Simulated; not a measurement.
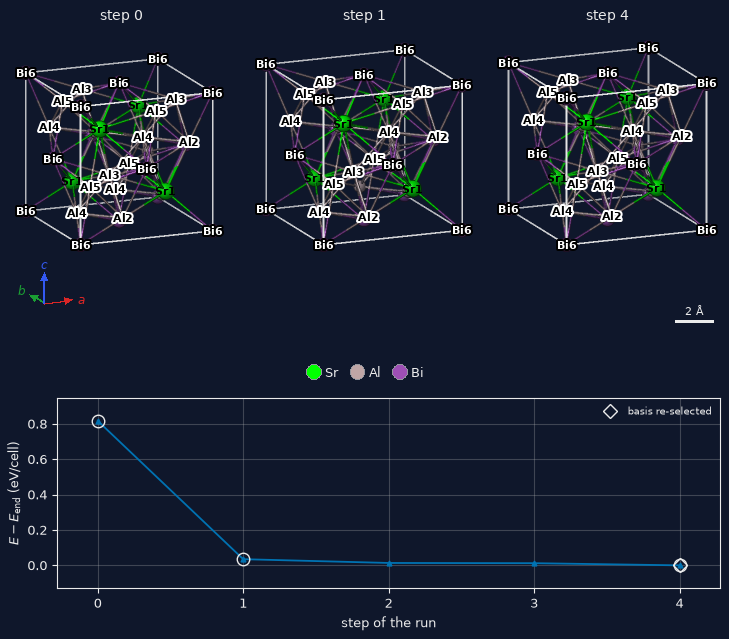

Frames of a relaxation of solid SrAl₄Bi (built on the HoCdCu4 type) (coarse preliminary run), marked on the history of the run. The picture is a ball-and-stick view of the conventional cell (4 times the calculation's cell), seen slightly off an axis. Lengths and directions refer to the drawn axes.

Case: HoCdCu4 type (F-43m, No. 216).

Method: DFT PBE, scalar-relativistic, plane waves, PAW. Set-up: plane-wave cutoff 420 eV; k-point mesh 4 × 4 × 4; occupations gaussian; smearing width 0.1 eV; no spin polarisation; cell and atoms relaxed; force threshold 0.04 eV/Å; at most 70 steps.

Question: What happens along the run?

Answer: The largest moves relative to the cell, 0.007 Å, are those of Al2, Al3, Al4 and Al5. Al4 goes along [−1 1 −1]. Sr and Bi stay in place. The volume changes by +19.0 %, with a = b = c 7.726 → 8.187 Å (+6.0 %). Among the contacts that change: Sr1–Bi6 3.346 → 3.545 Å, Al2–Bi6 3.201 → 3.394 Å, Sr1–Al2 3.205 → 3.395 Å, Al2–Al3 2.715 → 2.889 Å. The space group stays F-43m (No. 216). After 3 accepted moves (4 points after the start) the energy has fallen by 0.817 eV per cell of the calculation. The largest force component goes from 0.1 to 0.002 eV/Å. Pressure: 13.81 GPa at the start and 0.12 GPa at the end. At 1 point the geometry stayed and the basis and grid were re-selected for the new cell (energy shift of 12.2 meV per cell of the calculation at most each time). The run took 15 s on 1 thread of Oxide Virtual Turin-like Processor (Zen 5) (shared host), peak memory 0.41 GiB. Energy changes below include the shifts from bases selected anew. From step 0 to 1: volume +15.4 %, energy −0.782 eV per cell of the calculation. From step 1 to 4: volume +3.2 %, energy −34.9 meV per cell of the calculation.

| step | E − E(0), meV/atom | largest force component, eV/Å | pressure, GPa | volume, Å³/atom | note |
| --- | --- | --- | --- | --- | --- |
| 0 | 0.00 | 0.1021 | 13.81 | 19.217 |  |
| 1 | -130.34 | 0.0256 | 1.81 | 22.167 |  |
| 2 | -133.90 | 0.0086 | 0.44 | 22.692 |  |
| 3 | -134.11 | 0.0019 | 0.02 | 22.868 |  |
| 4 | -136.15 | 0.0020 | 0.12 | 22.868 | same geometry, new basis |
